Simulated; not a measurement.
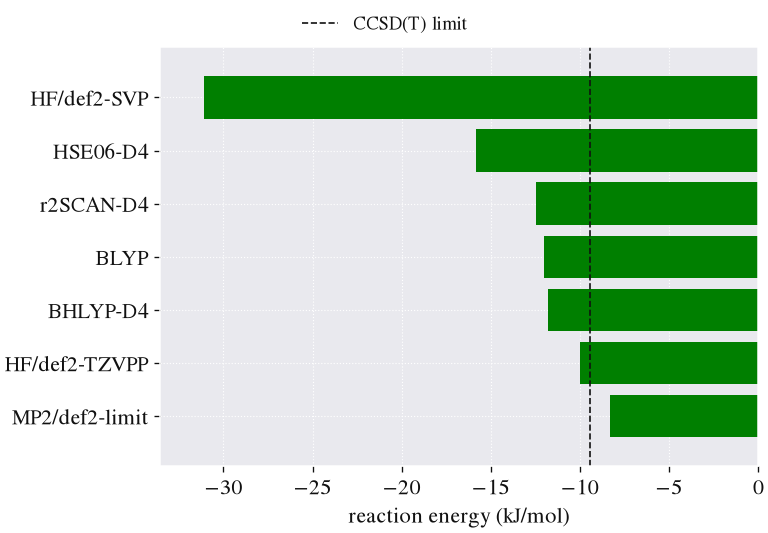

Electronic reaction energy of CH₄BBrO (CB(O)Br) + SiH₄SO₂ (O[SiH](O)S) → BH₂O₂Br (OB(O)Br) + CH₆OSSi (C[SiH](O)S) (SMILES in brackets) at several levels (functionals in def2-TZVPP unless a basis is named), isolated molecules at PBE0-D4 triple-zeta geometries, minima by their frequencies, no zero-point or thermal terms. The line is frozen-core CCSD(T) at the basis limit (MP2 extrapolated from triple and quadruple zeta, plus CCSD(T) less MP2 in a smaller set). No dispersion term is added to BLYP. The distance of HF/def2-SVP to the limit includes basis error.

Q: Which level comes closest to the line (CCSD(T) limit), and which misses most?

A: Closest HF/def2-TZVPP (−10.0 kJ/mol), against −9.4 kJ/mol; farthest HF/def2-SVP (−31.1 kJ/mol).

Q: Give the values.

A:
```
         level  kJ/mol  less CCSD(T) limit
   HF/def2-SVP   −31.1               −21.7
      HSE06-D4   −15.8                −6.4
     r2SCAN-D4   −12.4                −3.0
          BLYP   −12.0                −2.6
      BHLYP-D4   −11.8                −2.4
 HF/def2-TZVPP   −10.0                −0.6
MP2/def2-limit    −8.3                 1.1
 CCSD(T) limit    −9.4                 0.0
```

Known limits of this run: no scalar relativity up to krypton; outer-core shells are correlated without core-valence functions, which makes the correlated values less sure.
